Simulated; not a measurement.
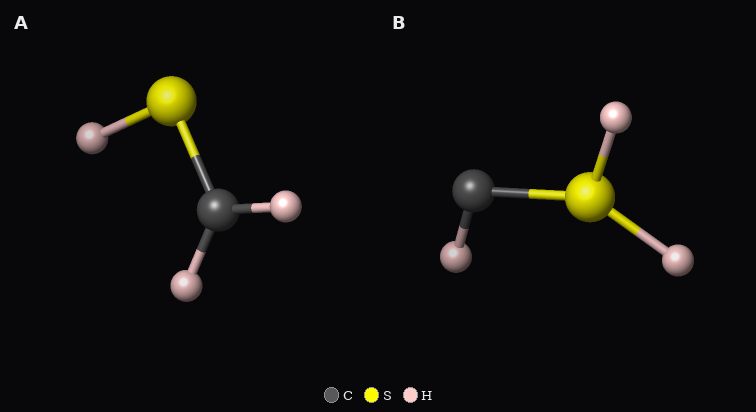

2 stationary structures of one formula. Charge +1, singlet. Geometries: PBE-D4/def2-SVP. Electronic energies: PBE-D4/def2-SVP, without zero-point energy. No frequency run is at hand to confirm each as a minimum.

> Which structure is the most stable?

A is lowest (Cs); B lies 3.568 eV above it (Cs).

Time and hardware: of two timed runs behind this (inputs of 5 atoms), the shorter took 3 s of wall time and the longer 5.5 s, on 2 threads of Arm Neoverse V1. The hosts were shared, so the times are rough. The program was a development build.
